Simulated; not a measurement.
# Electrostatic potential of Pt(511)

A slab of Pt(511) between vacuum on both sides (PBE, 22 × 8 k-points in the plane). The curve is the electrostatic potential energy of an electron, averaged over planes parallel to the surface; zero is the Fermi level.

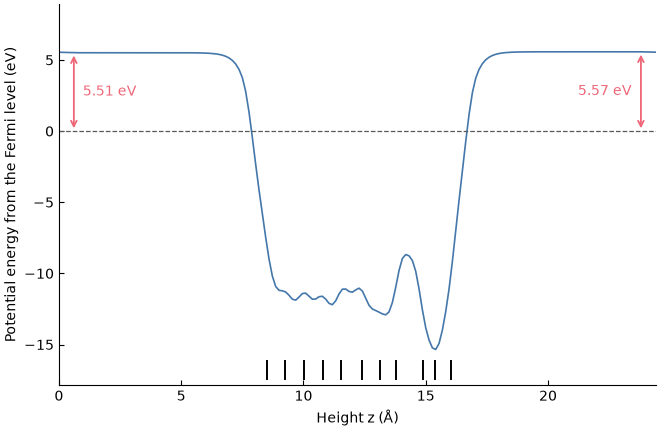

Away from the slab the potential is flat, and its height above the Fermi level is the work function: 5.57 eV on the upper face and 5.51 eV on the lower one. The difference of 0.06 eV is the step that the slab's dipole makes between its two sides. The ticks at the foot mark the 11 atomic layers, 7.5 Å from the first to the last. Near the lower face the layers keep the bulk's spacing, near the upper one they are relaxed. Near the atoms the curve depends on how their cores are smoothed; only its flat parts count here.

Values given without a source come from calculations.

Cost of the run (SCF and DOS, PBE, Pt, 11 atoms, k-mesh 22×8×1, cutoff 420 eV): 5.4 min of wall time on 4 threads of Arm Neoverse V1, shared host.
